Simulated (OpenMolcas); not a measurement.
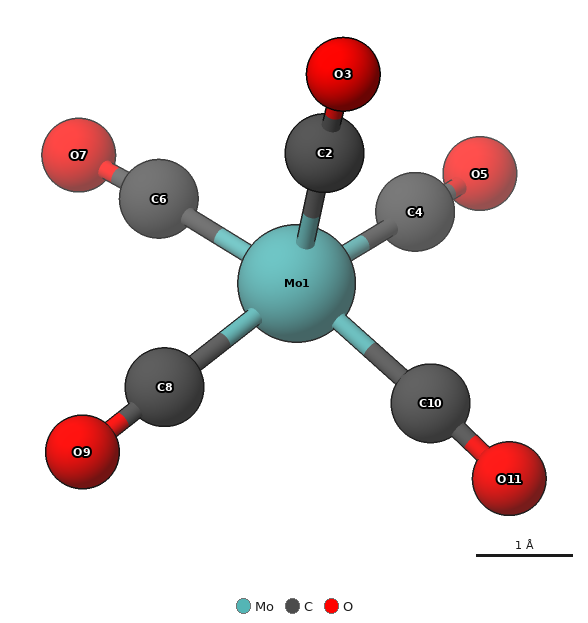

*The structure as given in the input (ball-and-stick view, seen at a tilt; atoms are numbered from 1 in the order of the input). Sticks mark near contacts.*

Bond lengths as drawn: C–Mo 1.95 to 1.96 Å and C–O 1.16 Å.

# Run report: C5MoO5 (charge −1), excited-state calculation

The run: excited-state calculation of C5MoO5, charge −1, multiplicity 2, SMILES [O+]#[C-]->[Mo-](<-[C-]#[O+])(<-[C-]#[O+])(<-[C-]#[O+])<-[C-]#[O+]. Method and program: CASPT2/ANO-RCC-VDZ, DKH2 (OpenMolcas 26.06).

The run did not end well. The geometry comes from this level: GFN2-xTB.

### Log
```
--- Start Module: gateway ---

                                              &GATEWAY

                       available to each process: 2.0 MB of memory, 1 thread

---------------------------------------------------------------------------------------------
  Nr.	 Label		Type		Offset		Length	   Atime	  Address
---------------------------------------------------------------------------------------------
  1	FILETABL    	CHAR	-76873049834248	       26929           5	[0xaaaae5035060]
  2	DBSC        	CHAR	    -273519448	     1456001          58	[0xf0953b89c010]
---------------------------------------------------------------------------------------------
Maximal available memory for Molcas = 517070
 ?mma_allo_?D: error: out-of-memory
 label: Shells
  available (kB):          517
  required  (kB):          792

--- Stop Module: gateway /rc=-6 ---

.########################.
.# Non-zero return code #.
.########################.

    Timing: Wall=0.04 User=0.03 System=0.01
```

The run was set up as follows.

### Input
```
* C5MoO5 CASPT2
&GATEWAY
Coord
11
angstrom
Mo      -0.029010      -0.027520      -0.158980
C        0.008820      -0.050560       1.787630
O        0.063270      -0.065410       2.945080
C        1.908350       0.023390      -0.414050
O        3.040120       0.101240      -0.654080
C       -0.018240       1.908990      -0.428160
O        0.012980       3.038900      -0.688480
C       -1.965060       0.019380      -0.463350
O       -3.083790       0.106920      -0.759570
C        0.004300      -1.964700      -0.445910
O        0.058240      -3.090630      -0.720110
Basis=ANO-RCC-VDZ
Group=NoSym
RICD
&SEWARD
&RASSCF
FileOrb=$CurrDir/step2.RasOrb
Spin=2
Nactel=7 0 0
Inactive=53
Ras2=6
CIRoot=10 10 1
OrbListing=Nothing
&CASPT2
Multistate=all
```

Command:
```bash
export MOLCAS_MEM=2
pymolcas step11.inp > step11.log
```

### What the run reported

```tsv
quantity	value
outcome	ended with an error
hardware	1 thread of Arm Neoverse V1, 24 GiB of memory available, shared host
peak memory	0.086 GiB
```

Some settings of this run were drawn to be unusual or wrong (mem set to 2 (from default)). The run ended with an error.

The OpenMolcas run behind this (11 atoms in its input) lasted 0.31 s of wall time on one thread of Arm Neoverse V1. The machine was shared with other jobs, which can slow a run.
